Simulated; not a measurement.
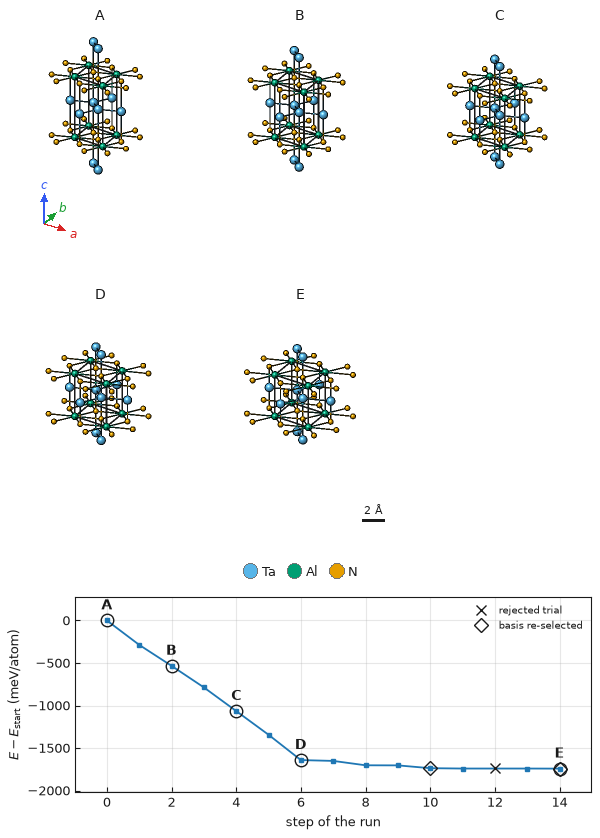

Frames of a relaxation of crystalline Ta₂AlN₂ (a generated structure, set up in P6/mmm) (coarse preliminary run), marked on the history of the run. The picture is a ball-and-stick view of the cell of the calculation, seen from a free direction.

Theory: DFT PBE, scalar-relativistic, plane waves, PAW.

Input
```yaml
crystal:
  lattice:
    - [3.92834634, 0.0, 0.0]
    - [-1.96417317, 3.40204772, 0.0]
    - [0.0, 0.0, 5.84181574]
  atoms:
    - { symbol: Ta, position: [0.33333333, 0.66666667, 0.5] }
    - { symbol: Ta, position: [0.66666667, 0.33333333, 0.5] }
    - { symbol: Al, position: [0.0, 0.0, 0.0] }
    - { symbol: "N", position: [0.33333333, 0.66666667, 0.0] }
    - { symbol: "N", position: [0.66666667, 0.33333333, 0.0] }
basis:
  ecutwfc: 420
kpoints:
  mp_grid: { grid: [6, 6, 4] }
hamiltonian:
  xc: pbe
scf:
  occupations: { method: gaussian, width: 0.1 }
  lower_state_search: "off"
output:
  forces: true
  stress: true
  eigenvalues: true
relax:
  adjacent_minimum: "off"
  f_tol: 0.04
  max_steps: 70
  cell: { stress_tol: 0.4 }
```

Launched with:
```bash
dft run input.yaml --threads 1 --pin off --max-ram 2560MiB --backend cpu --events-out ev --progress --plain --runs-dir out
```

Question: What happens along the run?

Answer: Over 11 accepted moves (14 points after the start) the energy falls by 1742 meV per atom. All forces vanish by symmetry, so only the cell relaxes. Pressure: 9.02 GPa at the start and 0.10 GPa at the end. The line search rejected the trial step at point 12 of the run, counted from 0. The SCF was repeated twice at an unchanged geometry on a basis and grid sized afresh for the cell, which shifted the energy by 33.0 meV per atom at most. No atom moves by more than 0.005 Å relative to the cell. The drawn cell changes as follows: a = b 3.928 → 4.724 Å (+20.2 %), c 5.842 → 3.992 Å (−31.7 %); the volume changes by −1.2 %. Among the contacts that change: Ta1–N4 2.921 → 1.996 Å, Ta1–Ta2 2.268 → 2.727 Å, Al3–N4 2.268 → 2.727 Å. The space group stays P6/mmm (No. 191). Energy changes below include the shifts from bases selected anew. From step 0 to 2: volume −1.5 %, energy −533 meV per atom. From step 2 to 4: volume −6.0 %, energy −532 meV per atom. From step 4 to 6: volume −2.1 %, energy −577 meV per atom. From step 6 to 14: volume +9.0 %, energy −100 meV per atom.

Run time: the PBE cell relaxation behind this (5 atoms in its input) took 44 s on one thread of Intel Xeon at 2.7 GHz, with a peak memory of 0.39 GiB. The host was shared, and the program was a development build.
